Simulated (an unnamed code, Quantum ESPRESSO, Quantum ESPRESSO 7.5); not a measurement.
# Band edges of Zr2CF2 MXene, 1 layer under strain

Aim: band edges, gap and stiffness of Zr2CF2 MXene, 1 layer under biaxial strain.

Method: plane-wave DFT, PBE, GBRV ultrasoft pseudopotentials (geometry by the unnamed code with PAW datasets; geometry under PBE), in Quantum ESPRESSO 7.5.

### 1. The starting structure

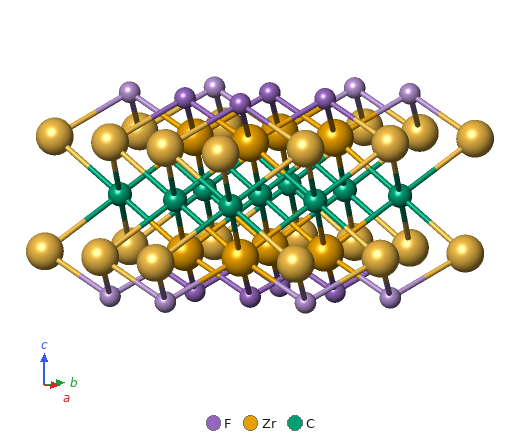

The starting structure, seen from the side, with the c axis up (fluorine purple, zirconium orange, carbon teal). 2×2×1 cells are drawn. Some periodic images of atoms are drawn too.

The cell holds 5 atoms: 2 F, 2 Zr and 1 C. Its edges and angles: a = 3.289 Å, b = 3.289 Å, c = 19.591 Å, α = 90.0°, β = 90.0°, γ = 120.0°. It derives from Zr2CF2. Vacuum lies along c.

### 2. Relaxation with the unnamed code

A relaxation in the unnamed code fixes the structure of this slab for the runs on it.

Contents of input.yaml:

```yaml
crystal:
  lattice:
    - [3.289, 0.0, 0.0]
    - [-1.6445, 2.848357553, 0.0]
    - [0.0, 0.0, 19.5906824036]
  atoms:
    - { symbol: F, position: [0.3333333333, 0.6666666667, 0.3828350563] }
    - { symbol: Zr, position: [0.6666666667, 0.3333333333, 0.4337566836] }
    - { symbol: C, position: [0.0, 0.0, 0.5] }
    - { symbol: Zr, position: [0.3333333333, 0.6666666667, 0.5662433164] }
    - { symbol: F, position: [0.6666666667, 0.3333333333, 0.6171649437] }
kpoints:
  mp_grid: { grid: [12, 12, 1] }
hamiltonian:
  xc: pbe
scf:
  occupations: { method: fermi_dirac, width: 0.05 }
  convergence: { dr2_threshold: 1.0e-08 }
efield:
  axis: 3
  dipole_correction: true
  ramp_position: 0.97
  ramp_width: 0.04
relax:
  f_tol: 0.01
  cell: { fix: [c, alpha, beta] }
output:
  write_potential: true
  write_density: true
  volumetric_format: npy
```

Command:

```console
$ dft run input.yaml --threads 2 --pin off --max-ram 4096MiB --backend cpu --events-out ev --progress --plain --runs-dir out
```

Numbers of over 12 decimals in the logs are rounded to 6 here.

The log of the run:

```text
Warning: relax.cell: scf.convergence.dr2_threshold = 1e-8 eV is looser than the 5e-10 eV advised for a relaxation that steers and ends on the stress (1e-10 eV for each atom of the cell: 5). What an SCF threshold leaves in a stress goes as its square root, and in the free energy as the threshold itself, and one threshold admits the most on a small cell: [figures from the program's tests cut] Set scf.convergence.dr2_threshold to 5e-10 eV or tighter. The threshold is an SCF's pass mark: one that does not reach it within its budget of iterations ends unconverged, or closes short of it on a stop that the run arms, and scf.convergence.dr2_threshold's page says what that costs each kind of run
Engine: dft, aarch64-unknown-linux-gnu
Pseudopotentials: kind: paw
Pseudopotential: F, paw, valence charge 7, recommended cutoff 420 eV (normal), F.paw
Pseudopotential: Zr, paw, valence charge 12, recommended cutoff 420 eV (normal), Zr.paw
Pseudopotential: C, paw, valence charge 4, recommended cutoff 420 eV (normal), C.paw
Functional definition: PBE
  parameter kappa = 0.804
  parameter beta = 0.066725
  exchange = pbe_x(kappa = kappa, mu = beta*pi^2/3)
  correlation = pbe_c(beta = beta)
Crystal: 5 atoms, lattice volume = 183.530 Å³
Basis set: ecut = 420 eV, 3665 PW (Γ), exchange–correlation on 48×48×270 points (8 copies of the dense FFT grid, shifted against one another)
Bands: 26, of which v1, the nominal top of the filled ones, is band 21 counted from 1 (20 counted from 0)
Symmetry: 6 space group operations
k-points: 19 of 144 (time reversal used)
Non-local potential: F, projectors of the file, l = 0: 2, l = 1: 2, l = 2: 1
Non-local potential: Zr, projectors of the file, l = 0: 3, l = 1: 2, l = 2: 2, l = 3: 2
Non-local potential: C, projectors of the file, l = 0: 2, l = 1: 2, l = 2: 1
PAW form: soft (Blöchl's): semilocal exchange-correlation on the pseudo side does not see the compensation charge
PAW one-centre angular grid: F, 110 points (default); XC on 64 Gauss nodes
PAW one-centre angular grid: Zr, 590 points (default); XC on 64 Gauss nodes
PAW one-centre angular grid: C, 110 points (default); XC on 64 Gauss nodes
Initial density: superposition of atomic densities (neutral atoms: chi_scale 0, normalization atom), corrected by the library's trained network
Initial wavefunctions: pseudopotential atomic-orbital guess
Functional: x = pbe(κ = 0.804, μ = 0.219515), c = pbe(β = 0.066725)
SCF iter   1: F=—  HF=-10239.899317 eV  |F-HF|=—  |Δ(HF+E_count)|=         —  Δρ=4.24e-3  dr2=5.79e-2  ethr=1.77e-3  p=-0.001 e·Å  D=-8.79e-4 V/Å  ΔV_dip=0.02 eV  dr2_dipole=9.31e-6  V_vac-E_F(+/−)=2.17/2.15 eV  ⟨swp⟩=6.1  Hψ=2397  notcnv=0
efield: sawtooth ramp at fractional position 0.9700 (set: `efield.ramp_position`, or a place that a band, a saddle search or an elastic batch's reference lends), width 0.0400; the density the first Hamiltonian is built on has a dipole p = -0.001 e·Å; the dipole correction subtracts the counter field D = -8.79e-4 V/Å, which shifts the + side's vacuum level by +0.02 eV against the − side's; the planar-averaged density in the ramp window peaks in size at 7.2e-5 e/Å³
preconditioner: auto → LDOS  [metal: Δε(μ)=0.103 eV  Ē_g=8.891 eV  σ=0.050 eV  W_gap=0.46  n_scr=12 (ndim 8)  ℏωp=12.9 eV  f_vac=0.638  D(μ)=1.17/eV (n_scr^D=6)  β→1.0]
SCF iter   2: F=—  HF=-10239.901585 eV  |F-HF|=—  |Δ(HF+E_count)|=   2.27e-3  Δρ=4.78e-3  dr2=3.50e-2  ethr=1.38e-4  p=0.000 e·Å  D=3.19e-4 V/Å  ΔV_dip=-0.01 eV  dr2_dipole=4.92e-6  V_vac-E_F(+/−)=1.31/1.31 eV  ⟨swp⟩=4.1  Hψ=1353  notcnv=0  defer=4
SCF iter   3: F=—  HF=-10239.891343 eV  |F-HF|=—  |Δ(HF+E_count)|=   1.02e-2  Δρ=1.16e-3  dr2=2.02e-3  ethr=8.33e-5  p=-0.000 e·Å  D=-1.60e-4 V/Å  ΔV_dip=0.00 eV  dr2_dipole=3.70e-7  V_vac-E_F(+/−)=1.59/1.58 eV  ⟨swp⟩=2.6  Hψ=949  notcnv=0  defer=4
SCF iter   4: F=—  HF=-10239.890837 eV  |F-HF|=—  |Δ(HF+E_count)|=   5.06e-4  Δρ=1.63e-4  dr2=9.52e-5  ethr=4.82e-6  p=-0.000 e·Å  D=-2.21e-5 V/Å  ΔV_dip=0.00 eV  dr2_dipole=4.76e-9  V_vac-E_F(+/−)=1.52/1.52 eV  ⟨swp⟩=2.0  Hψ=771  notcnv=0  defer=4
SCF iter   5: F=—  HF=-10239.890819 eV  |F-HF|=—  |Δ(HF+E_count)|=   1.88e-5  Δρ=7.92e-5  dr2=1.71e-5  ethr=2.27e-7  p=-0.000 e·Å  D=-4.45e-6 V/Å  ΔV_dip=0.00 eV  dr2_dipole=2.43e-10  V_vac-E_F(+/−)=1.50/1.50 eV  ⟨swp⟩=2.2  Hψ=889  notcnv=0  defer=4
SCF iter   6: F=—  HF=-10239.890816 eV  |F-HF|=—  |Δ(HF+E_count)|=   2.43e-6  Δρ=2.22e-5  dr2=6.04e-7  ethr=4.06e-8  p=0.000 e·Å  D=7.99e-7 V/Å  ΔV_dip=-0.00 eV  dr2_dipole=4.16e-12  V_vac-E_F(+/−)=1.50/1.50 eV  ⟨swp⟩=2.0  Hψ=715  notcnv=0  defer=4
SCF iter   7: F=—  HF=-10239.890749 eV  |F-HF|=—  |Δ(HF+E_count)|=   6.70e-5  Δρ=6.32e-6  dr2=4.77e-8  ethr=1.44e-9  p=0.000 e·Å  D=2.57e-6 V/Å  ΔV_dip=-0.00 eV  dr2_dipole=7.73e-12  V_vac-E_F(+/−)=1.50/1.50 eV  ⟨swp⟩=2.2  Hψ=866  notcnv=0  defer=4
SCF iter   8: F=-10239.890749 eV  HF=-10239.890749 eV  |F-HF|=2.58e-9  |Δ(HF+E_count)|=   9.88e-8  Δρ=1.12e-6  dr2=1.63e-9  ethr=2.38e-11  p=0.000 e·Å  D=2.29e-6 V/Å  ΔV_dip=-0.00 eV  dr2_dipole=8.94e-13  V_vac-E_F(+/−)=1.50/1.50 eV  ⟨swp⟩=9.6  Hψ=3490  notcnv=0
SCF 1 converged in 8 iterations: F = -10239.890749 eV  dr2 = 1.63e-9
  greatest PAW one-centre occupation: 0.996 electrons in one spin orbital (limit 2), on the Zr atom at site 3 (counted from 0), in its partial waves of l = 0
relax step   1: F+E_penalty+E_count = -10239.89074936 eV  Δ(F+E_penalty+E_count) = +0.000e0 eV  max|allowed force component| = 4.135e0 eV/Å  Δτ_max = 0.0000 Å  P = +4.944 GPa  Ω = 183.530 Å³  fix = [c, alpha, beta]  reactions: c +3.827 GPa  (8 SCF iters, accepted)
Crystal: 5 atoms, lattice volume = 184.230 Å³
Basis set: ecut = 420 eV, 3689 PW (Γ), exchange–correlation on 48×48×270 points (8 copies of the dense FFT grid, shifted against one another)
Initial density: handed on by an earlier stage of this run
Initial wavefunctions: those handed on with the density
iter 1 solved again at ethr=1.74e-3 eV; its pass at ethr=3.10e-3 eV (dr2=7.30e-1 eV) is discarded
SCF iter   1: F=—  HF=-10241.249551 eV  |F-HF|=—  |Δ(HF+E_count)|=         —  Δρ=1.48e-2  dr2=7.41e-1  ethr=1.74e-3  p=0.000 e·Å  D=4.84e-7 V/Å  ΔV_dip=-0.00 eV  dr2_dipole=6.65e-11  V_vac-E_F(+/−)=2.19/2.19 eV  ⟨swp⟩=1.1  Hψ=3090  notcnv=0
[...]
SCF iter   9: F=-10240.989391 eV  HF=-10240.989391 eV  |F-HF|=9.12e-9  |Δ(HF+E_count)|=   5.66e-8  Δρ=8.85e-7  dr2=1.32e-9  ethr=2.38e-11  p=0.000 e·Å  D=1.65e-6 V/Å  ΔV_dip=-0.00 eV  dr2_dipole=1.36e-13  V_vac-E_F(+/−)=4.29/4.29 eV  ⟨swp⟩=9.2  Hψ=3434  notcnv=0
SCF 3 converged in 9 iterations: F = -10240.989391 eV  dr2 = 1.32e-9
relax step   3: F+E_penalty+E_count = -10240.98939063 eV  Δ(F+E_penalty+E_count) = -2.246e-2 eV  max|allowed force component| = 3.797e-1 eV/Å  Δτ_max = 0.1948 Å  P = -0.230 GPa  Ω = 178.213 Å³  energy of the carried Pulay correction = +5.069e-3 eV  fix = [c, alpha, beta]  reactions: c -2.679 GPa  (9 SCF iters, accepted)
[...]
relax step   4: F+E_penalty+E_count = -10241.07798916 eV  Δ(F+E_penalty+E_count) = -8.860e-2 eV  max|allowed force component| = 2.885e-1 eV/Å  Δτ_max = 0.1131 Å  P = +0.007 GPa  Ω = 184.142 Å³  energy of the carried Pulay correction = -5.734e-4 eV  fix = [c, alpha, beta]  reactions: c -0.377 GPa  (8 SCF iters, accepted)
[...]
relax step   5: F+E_penalty+E_count = -10241.08021761 eV  Δ(F+E_penalty+E_count) = -2.228e-3 eV  max|allowed force component| = 6.411e-2 eV/Å  Δτ_max = 0.0157 Å  P = -0.063 GPa  Ω = 185.511 Å³  energy of the carried Pulay correction = -1.851e-3 eV  fix = [c, alpha, beta]  reactions: c +0.028 GPa  (6 SCF iters, accepted)
[...]
relax step   6: F+E_penalty+E_count = -10241.08084583 eV  Δ(F+E_penalty+E_count) = -6.282e-4 eV  max|allowed force component| = 5.646e-4 eV/Å  Δτ_max = 0.0030 Å  P = -0.014 GPa  Ω = 185.147 Å³  energy of the carried Pulay correction = -1.512e-3 eV  fix = [c, alpha, beta]  reactions: c -0.027 GPa  (6 SCF iters, accepted)
Initial wavefunctions: pseudopotential atomic-orbital guess (no wavefunctions were taken with the density)
iter 1 solved again at ethr=5.27e-7 eV; its pass at ethr=3.10e-3 eV (dr2=2.21e-4 eV) is discarded
SCF iter   1: F=—  HF=-10241.082417 eV  |F-HF|=—  |Δ(HF+E_count)|=         —  Δρ=4.84e-5  dr2=5.38e-7  ethr=5.27e-7  p=0.000 e·Å  D=2.15e-7 V/Å  ΔV_dip=-0.00 eV  dr2_dipole=2.64e-13  V_vac-E_F(+/−)=3.98/3.98 eV  ⟨swp⟩=4.3  Hψ=3856  notcnv=0
efield: sawtooth ramp at fractional position 0.9700 (set: `efield.ramp_position`, or a place that a band, a saddle search or an elastic batch's reference lends), width 0.0400; the density the first Hamiltonian is built on has a dipole p = 0.000 e·Å; the dipole correction subtracts the counter field D = 2.15e-7 V/Å, which shifts the + side's vacuum level by -0.00 eV against the − side's; the planar-averaged density in the ramp window peaks in size at 6.0e-7 e/Å³
preconditioner: auto → LDOS  [metal: Δε(μ)=0.048 eV  Ē_g=8.224 eV  σ=0.050 eV  W_gap=0.23  n_scr=12 (ndim 8)  ℏωp=12.8 eV  f_vac=0.628  D(μ)=1.42/eV (n_scr^D=6)  β→1.0]
SCF iter   2: F=—  HF=-10241.082450 eV  |F-HF|=—  |Δ(HF+E_count)|=   3.32e-5  Δρ=2.05e-5  dr2=4.53e-7  ethr=1.28e-9  p=-0.000 e·Å  D=-4.50e-7 V/Å  ΔV_dip=0.00 eV  dr2_dipole=2.51e-13  V_vac-E_F(+/−)=3.98/3.98 eV  ⟨swp⟩=3.2  Hψ=1075  notcnv=0
SCF iter   3: F=—  HF=-10241.082449 eV  |F-HF|=—  |Δ(HF+E_count)|=   9.54e-7  Δρ=7.14e-6  dr2=5.45e-8  ethr=1.08e-9  p=0.000 e·Å  D=1.38e-7 V/Å  ΔV_dip=-0.00 eV  dr2_dipole=1.31e-15  V_vac-E_F(+/−)=3.98/3.98 eV  ⟨swp⟩=2.0  Hψ=741  notcnv=0
SCF iter   4: F=-10241.082450 eV  HF=-10241.082450 eV  |F-HF|=1.23e-7  |Δ(HF+E_count)|=   7.24e-7  Δρ=1.44e-6  dr2=1.89e-9  ethr=2.38e-11  p=0.000 e·Å  D=2.07e-7 V/Å  ΔV_dip=-0.00 eV  dr2_dipole=1.32e-13  V_vac-E_F(+/−)=3.98/3.98 eV  ⟨swp⟩=10.3  Hψ=4059  notcnv=0
SCF 7 converged in 4 iterations: F = -10241.082450 eV  dr2 = 1.89e-9
relax step   7: F+E_penalty+E_count = -10241.08245031 eV  Δ(F+E_penalty+E_count) = -1.604e-3 eV  max|allowed force component| = 8.579e-4 eV/Å  Δτ_max = 0.0000 Å  P = +0.015 GPa  Ω = 185.147 Å³  fix = [c, alpha, beta]  reactions: c +0.002 GPa  stress off target by 2.15e-2 GPa on what of the cell is left free  SCF on the basis re-selected at this cell (its energy is not comparable with the rows above)  (4 SCF iters)
basis re-selected at this cell: Δ(F+E_penalty+E_count) = -1.604e-3 eV, ΔP = +0.029 GPa vs the last step (what re-selecting the basis moved, of the pressure what is left beyond the Pulay correction that the steps carried, after the strain that the cell walked since its last selection, with what the two solves' SCF thresholds leave and, on support functions, any second-order correction that the steps lacked; it is no m [...]
WARN: The output density's exchange-correlation potential varies sharply where the density is thin. Do not read a vacuum level from v_tot or v_xc, or from such a field of the output density. On a cell that repeats whose density bears no net charge and no dipole along the vacuum's axis use v_es (v_loc + v_h of the components); under efield.dipole_correction with no amplitude use v_es + v_field, which holds any externa [...]
SCF converged after 4 iterations
Free energy (F): -10241.082450 eV
Harris-Foulkes:  -10241.082450 eV  (|F-HF|=1.23e-7)
Internal energy: -10241.070663 eV  (E = F + TS)
E sigma→0 (E₀):  -10241.076557 eV
Entropy (-TS):   -0.011788 eV (-2.358 meV/atom)
Fermi energy:    2.155312 eV
Dipole field:    D = 0.000001 V/Å  (p = 0.000001 e·Å, saw-weighted, corrected)
Work function:   Φ+ = 3.9825 eV   Φ− = 3.9825 eV
Levels:          The Fermi level and band energies are counted from a zero that moves with the ramp; work functions are not
--- Per-component energies (eV) ---
  E_band       = -669.569855
  E_kinetic    = 1172.154416
  E_local      = -27931.030273  (includes V_loc(G=0)·N_el)
  E_nonlocal   = 330.861367
  E_hartree    = 13353.035770
  E_xc         = -534.147782
  E_vxc        = -650.194327  (∫ρ·V_xc dr)
  E_paw        = -6406.820212  (= ΣΔE_a)
  E_vpaw       = -297.433728  (= ΣTr[D̂ρ^β])
  E_aug_tail   = 0.004130  (compensation charges beyond the density's cutoff)
  E_efield     = 0.000000  (sawtooth field / dipole correction)
  E_vefield    = -0.000006  (∫n·V_field dr)
  E_ewald      = 9774.871921
  E_smearing   = -0.011788  (= −TS)
  E_closure    = 0.000000  (closes the sum)
  Σ components = -10241.082450   (vs F -10241.082450, Δ=0.00e0)
--- Forces (eV/Å), atoms counted from 1 ---
  atom   1  F      0.00000000     0.00000000    -0.00081510
  atom   2  Zr     0.00000000     0.00000000     0.00085763
  atom   3  C     -0.00000000     0.00000000    -0.00000023
  atom   4  Zr    -0.00000000    -0.00000000    -0.00085788
  atom   5  F      0.00000000    -0.00000000     0.00081563
  max |Σ_I F_I| component: 5.35e-8 eV/Å
--- Stress (GPa, compression-positive) ---
        0.021531       0.000000       0.000000
        0.000000       0.021531       0.000000
        0.000000       0.000000       0.001529
  P = ⅓ Tr σ = 0.0149 GPa (0.149 kbar)
--- Band table (eV; the first three rows and the last of 19) ---
  k-point 0: bands = [... 17 lower, -2.1004, -0.9069, -0.9069, 2.3203, 2.3203, 2.6065, 4.0175, 4.3863, ... 1 higher]
  k-point 1: bands = [... 17 lower, -2.0311, -1.0938, -0.9230, 2.0747, 2.4659, 2.6662, 4.1719, 4.2955, ... 1 higher]
  k-point 2: bands = [... 17 lower, -1.8714, -1.4774, -0.9487, 1.5317, 2.8815, 2.8816, 4.1542, 4.2370, ... 1 higher]
  k-point 18: bands = [... 17 lower, -1.9211, -1.9211, -1.1993, 2.5716, 3.3537, 3.3537, 4.7670, 5.2179, ... 1 higher]
--- Relaxed structure (6 steps of the walk, 6 accepted, 1 SCFs on fresh bases) ---
  F+E_penalty+E_count = -10241.08245031 eV   max|allowed force component| = 8.579e-4 eV/Å   (the final SCF, on the basis selected at the relaxed cell)
  cell:  # Å, volume = 185.1466 Å³
    - [3.303450, 0.0, 0]
    - [-1.651725, 2.860872, 0]
    - [0, 0, 19.5906824036]
  atoms:
    - { symbol: F, position: [0.333333, 0.666667, 0.369180] }
    - { symbol: Zr, position: [0.666667, 0.333333, 0.437163] }
    - { symbol: C, position: [0, 0, 0.500000] }
    - { symbol: Zr, position: [0.333333, 0.666667, 0.562837] }
    - { symbol: F, position: [0.666667, 0.333333, 0.630820] }
```

The job ended after 27 s (2 threads of Arm Neoverse V2, shared host; peak memory 0.43 GiB; 52 s of CPU time).

Relaxation path:

| step | energy less that of the first step (eV) | largest force component (eV/Å) | pressure (GPa) | volume (Å³) |
| --- | --- | --- | --- | --- |
| 1 | 0.0000 | 4.1348 | 4.94 | 183.53 |
| 2 | -1.0762 | 1.5694 | 2.59 | 184.23 |
| 3 | -1.0986 | 0.3797 | -0.23 | 178.21 |
| 4 | -1.1872 | 0.2885 | 0.01 | 184.14 |
| 5 | -1.1895 | 0.0641 | -0.06 | 185.51 |
| 6 | -1.1901 | 0.0006 | -0.01 | 185.15 |
| 7* | -1.1917 | 0.0009 | 0.01 | 185.15 |

Relaxation steps marked * repeat the geometry before them on a plane-wave basis chosen anew for their cell, so energy and pressure can jump there.

Forces are held to the 6 operations that the run works with; a distortion that breaks them can't arise in this run.

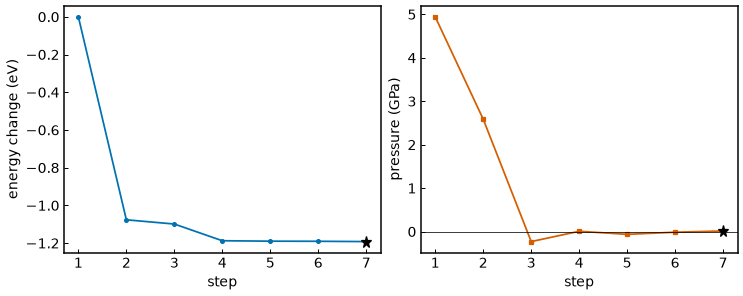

Energy and pressure along the relaxation. Stars mark steps on a basis chosen anew.

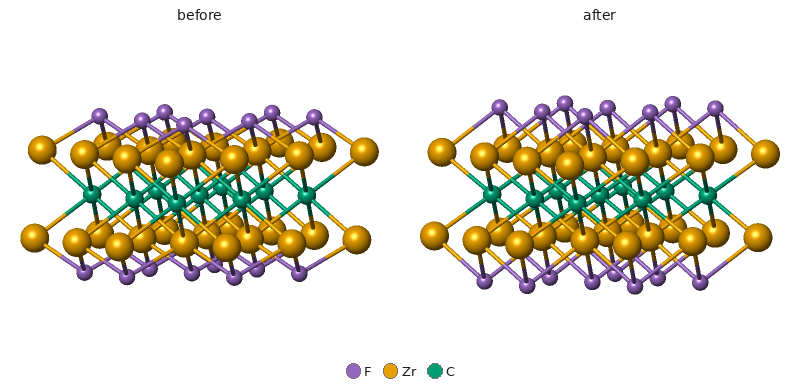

The structure before and after the relaxation, drawn at the same scale.

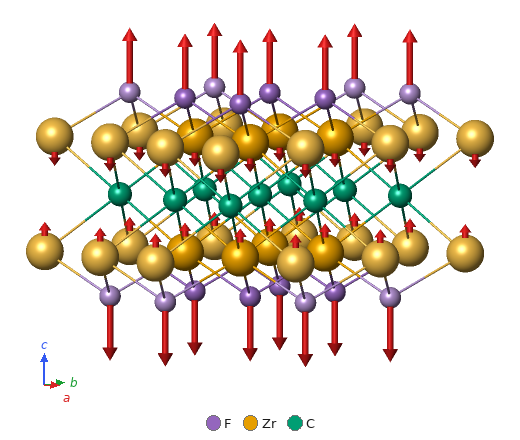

Displacements in the relaxation, exaggerated, measured against the changing cell; the longest in the cell stands for 0.27 Å. 2×2×1 cells are drawn. Some periodic images of atoms are drawn too.

| cell as run | before | after | change |
| --- | --- | --- | --- |
| a (Å) | 3.289 | 3.303 | +0.4 % |
| b (Å) | 3.289 | 3.303 | +0.4 % |

The atoms that moved most (Å, along periodic axes as changes of fractional coordinates times the final cell, across vacuum about the mean position):

| atom | dx | dy | dz | length |
| --- | --- | --- | --- | --- |
| F1 | 0.000 | 0.000 | -0.268 | 0.268 |
| F5 | 0.000 | 0.000 | 0.268 | 0.268 |
| Zr2 | 0.000 | 0.000 | 0.067 | 0.067 |
| Zr4 | 0.000 | 0.000 | -0.067 | 0.067 |

Final coordinates:

```xyz
5
Lattice="3.3034 0.0000 0.0000 -1.6517 2.8609 0.0000 0.0000 0.0000 19.5907" Properties=species:S:1:pos:R:3
F     0.0000    1.9072    7.2325
Zr    1.6517    0.9536    8.5643
C     0.0000    0.0000    9.7953
Zr    0.0000    1.9072   11.0264
F     1.6517    0.9536   12.3582
```

This step gave:

* free energy: -10241.0825 eV
* energy at zero smearing: -10241.0766 eV
* smearing term TS: 0.01179 eV
* Fermi energy: 2.155 eV
* symmetry operations: 6
* work function of the upper face: 3.982 eV
* work function of the lower face: 3.983 eV
* dipole along the normal: 7.31e-7 e·Å

(Part 1 of 3 ends here.)

[Logs are printed without paths, hosts, clocks, repeated set-up lines and the standing remarks that a program may print on its own settings, such as how far it seeks lower states.]

[Hosts, paths, dates, database ids (printed as entryN), source tags and the programs' standing remarks are cut or masked in the printed files.]

[Maps of the electrostatic potential energy from the unnamed code leave out the sawtooth potential of an applied field or a dipole correction, so their vacuum need not be flat; planar profiles and work functions include it.]
